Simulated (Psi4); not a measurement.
**RbBr (SMILES [Br][Rb]) at B3LYP/def2-SVPD (core potential, sweep point 2)**

Aim: the energy change on altering one bond length of RbBr at B3LYP/def2-SVPD (core potential, sweep point 2), from 2 runs. 

The results are computed with Psi4 1.11.

**1. The molecule**

The species is RbBr (2 atoms), meant as a singlet with charge 0. As SMILES, `[Br][Rb]`. The bond length is the measured one.

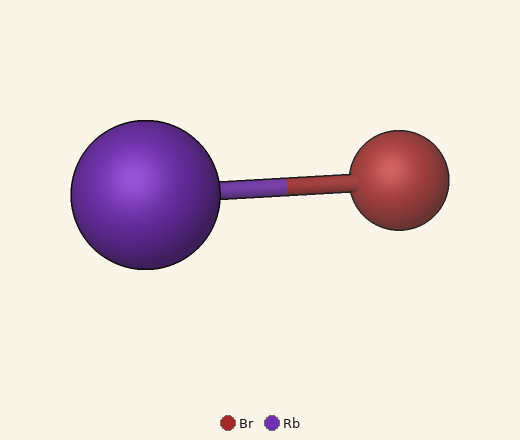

Viewed from a chosen angle; bromine red, rubidium purple.

**2. The energy at B3LYP/def2-SVPD (core potential, sweep point 2)**

The input, job.dat:

```
memory 1600 mb

molecule m {
  0 1
  Br     0.000000     0.000000     0.000000
  Rb     0.000000     0.000000     2.944744
  symmetry c1
}

set globals {
  basis                def2-SVPD
  reference            rks
  puream               true
  scf_type             pk
  dft_radial_points    99
  dft_spherical_points 590
}

energy('b3lyp')
```

Run with:

```
psi4 -n 1 job.dat job.out
```

job.out:

```text
[...]
    !!!  WARNING: ECP capability is in beta. Please check occupations closely.  !!!
[...]
  Running in c1 symmetry.
[...]
  Nuclear repulsion =   56.606218184348116
[...]
  Multiplicity = 1
[...]
  Nalpha       = 22
  Nbeta        = 22
[...]
    Number of basis functions: 68
[...]
   @RKS iter   1: -2597.63403413978176   -1.64676e+00   2.15117e-02 DIIS/ADIIS
[...]
   @RKS iter   8: -2598.06807955021532   -2.00002e-07   5.65369e-07 DIIS
[...]
    Orbital Energies [Eh]
    ---------------------
    Doubly Occupied:
       1A   -482.672854     2A    -62.353620     3A    -56.183762
       4A    -56.183651     5A    -56.183651     6A     -8.570271
       7A     -6.395712     8A     -6.394878     9A     -6.394878
      10A     -2.511454    11A     -2.511182    12A     -2.511182
      13A     -2.510509    14A     -2.510501    15A     -1.286846
      16A     -0.667219    17A     -0.655782    18A     -0.655782
      19A     -0.623666    20A     -0.209902    21A     -0.201550
      22A     -0.201550
[...]
  @RKS Final Energy: -2598.06807955021532
   => Energetics <=
    Nuclear Repulsion Energy =             56.6062181843481156
    One-Electron Energy =               -3738.8369771330580988
    Two-Electron Energy =                1160.7275218542761195
    DFT Exchange-Correlation Energy =     -76.5648424557818146
    Empirical Dispersion Energy =           0.0000000000000000
    VV10 Nonlocal Energy =                  0.0000000000000000
    Total Energy =                      -2598.0680795502153160
[...]
 Multipole Moments:
 ------------------------------------------------------------------------------------
     Multipole            Electronic (a.u.)      Nuclear  (a.u.)        Total (a.u.)
 ------------------------------------------------------------------------------------
 L = 1.  Multiply by 2.5417464519 to convert [e a0] to [Debye]
 Dipole X            :         -0.0000000            0.0000000           -0.0000000
 Dipole Y            :         -0.0000000            0.0000000           -0.0000000
 Dipole Z            :         81.1459463          -76.8205798            4.3253665
 Magnitude           :                                                    4.3253665
[...]
```

It took 5.7 s on 1 thread of Intel Xeon Platinum 8259CL at 2.50GHz (Skylake/Cascade Lake), shared host; peak memory 0.43 GiB.

**3. The distorted shape at the same level**

The input, calc.inp:

```
memory 1600 mb

molecule {
  0 1
  Br     0.000000     0.000000    -2.355756
  Rb     0.000000     0.000000     2.944744
  symmetry c1
}

set basis def2-SVPD
set puream true
set scf_type pk
set dft_radial_points 99
set dft_spherical_points 590

energy_value, wavefunction = energy('b3lyp', return_wfn=True)
print_variables()
```

Run with:

```
psi4 -n 1 calc.inp calc.out
```

calc.out:

```text
[...]
    !!!  WARNING: ECP capability is in beta. Please check occupations closely.  !!!
[...]
  Running in c1 symmetry.
[...]
  Nuclear repulsion =   31.448131565144799
[...]
  Multiplicity = 1
[...]
  Nalpha       = 22
  Nbeta        = 22
[...]
    Number of basis functions: 68
[...]
   @RKS iter   1: -2597.53753750416490   -1.69250e+00   2.17393e-02 ADIIS/DIIS
[...]
   @RKS iter  12: -2598.00824151120969   -1.88898e-08   2.79209e-07 DIIS
[...]
    Orbital Energies [Eh]
    ---------------------
    Doubly Occupied:
       1A   -482.626775     2A    -62.307139     3A    -56.137737
       4A    -56.137003     5A    -56.137003     6A     -8.523423
       7A     -6.349910     8A     -6.347437     9A     -6.347437
      10A     -2.465287    11A     -2.464641    12A     -2.464641
      13A     -2.462702    14A     -2.462700    15A     -1.368022
      16A     -0.734085    17A     -0.734085    18A     -0.731853
      19A     -0.586205    20A     -0.152233    21A     -0.147525
      22A     -0.147525
[...]
  @RKS Final Energy: -2598.00824151120969
   => Energetics <=
    Nuclear Repulsion Energy =             31.4481315651447986
    One-Electron Energy =               -3689.5438333755514577
    Two-Electron Energy =                1136.6034314434061798
    DFT Exchange-Correlation Energy =     -76.5159711442093311
    Empirical Dispersion Energy =           0.0000000000000000
    VV10 Nonlocal Energy =                  0.0000000000000000
    Total Energy =                      -2598.0082415112101444
[...]
 Multipole Moments:
 ------------------------------------------------------------------------------------
     Multipole            Electronic (a.u.)      Nuclear  (a.u.)        Total (a.u.)
 ------------------------------------------------------------------------------------
 L = 1.  Multiply by 2.5417464519 to convert [e a0] to [Debye]
 Dipole X            :          0.0000000            0.0000000            0.0000000
 Dipole Y            :          0.0000000            0.0000000            0.0000000
 Dipole Z            :        146.8733045         -138.2760209            8.5972836
 Magnitude           :                                                    8.5972836
[...]
```

It took 6.6 s on 1 thread of Intel Xeon Platinum 8259CL at 2.50GHz (Skylake/Cascade Lake), shared host; peak memory 0.41 GiB.

**4. Results**

Level: B3LYP/def2-SVPD (core potential, sweep point 2).

```
                                                           quantity           value
                                          first shape: total energy  -2598.06808 Eh
                                         first shape: dipole moment         10.99 D
                                           first shape: HOMO energy        -5.48 eV
                                           first shape: LUMO energy        -1.67 eV
                                         first shape: HOMO–LUMO gap         3.82 eV
                                      distorted shape: total energy  -2598.00824 Eh
                                     distorted shape: dipole moment         21.85 D
                                       distorted shape: HOMO energy        -4.01 eV
                                       distorted shape: LUMO energy        -3.04 eV
                                     distorted shape: HOMO–LUMO gap         0.97 eV
energy change with the Br1–Rb2 bond stretched from 2.945 to 5.300 Å        1.628 eV
```

**Reading.** With the Br1–Rb2 bond stretched from 2.945 to 5.300 Å the energy rises by 1.63 eV (38 kcal/mol). The first shape isn't relaxed at this level, so the change isn't measured from a minimum.
